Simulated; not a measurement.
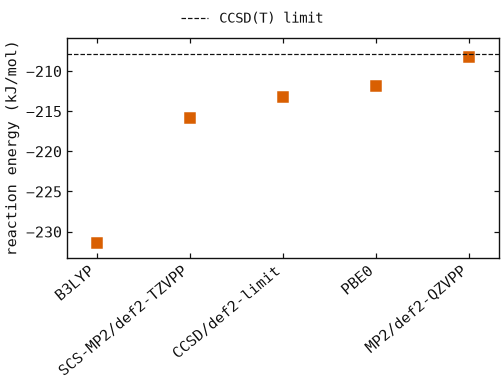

Electronic reaction energy of C₃H₈OSi (CC(C)[Si]O) [singlet] + HF (F) → SiHOF (O[Si]F) [singlet] + C₃H₈ (CCC) (SMILES in brackets) at several levels (functionals in def2-TZVPP unless a basis is named), isolated molecules at PBE0-D4 triple-zeta geometries, minima by their frequencies, no zero-point or thermal terms. The line is frozen-core CCSD(T) at the basis limit (MP2 extrapolated from triple and quadruple zeta, plus CCSD(T) less MP2 in a smaller set). The distance of SCS-MP2/def2-TZVPP and MP2/def2-QZVPP to the limit includes basis error.

### What range do the values span, the line included?

From −231.4 kJ/mol (B3LYP) to −207.8 kJ/mol (CCSD(T) limit).

### Give the values.

```
             level  kJ/mol  less CCSD(T) limit
             B3LYP  −231.4               −23.6
SCS-MP2/def2-TZVPP  −215.8                −8.0
   CCSD/def2-limit  −213.2                −5.4
              PBE0  −211.9                −4.1
    MP2/def2-QZVPP  −208.2                −0.4
     CCSD(T) limit  −207.8                 0.0
```

Caveats: one conformer of each flexible molecule.
